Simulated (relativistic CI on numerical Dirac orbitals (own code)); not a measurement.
```
atom Pd  Z=46  charge=4  electrons=42
nucleus A=106  rms_radius_fm=4.5318
hamiltonian dirac-coulomb  breit=on  qed=on  c_scale=1
orbitals kli  potential=per-configuration
slater_scale 0.8
correlation none
mixing on
configurations
  [Kr] 4d6
  [He] 2s2 2p5 3s2 3p6 3d10 4s2 4p6 4d7
end
absorption L2,3 T=80 lorentz=0.96 gauss=0.5
crystal_field D4h 10Dq=20450 Ds=-1500 Dt=-480
```

Multiplet model: relativistic Dirac–Coulomb–Breit theory, one configuration a step, Slater integrals scaled by 0.8, 80 K, Voigt broadening (Lorentzian 0.96 eV, Gaussian 0.5 eV full widths), computed with a radial Dirac CI code.

The L₂,₃ X-ray absorption spectrum that results, with the strongest transitions as sticks:

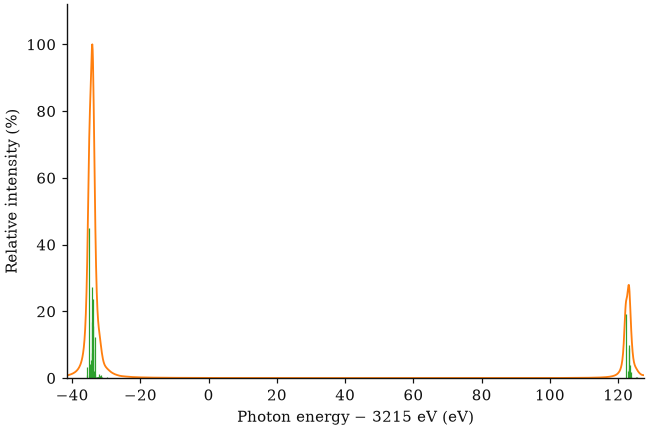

The main maxima lie at 3180.9 eV (100) and 3338.1 eV (28), heights in % of the largest; the centroid is at 3214.8 eV. The lower edge holds 0.78 of the intensity (branching ratio, edges parted at 3264 eV), and the core spin-orbit splitting of the orbitals is 162 eV. The ground state has S = 0.14.

Caveat: free-ion energies, so absolute edge positions are off by a few eV from solids.
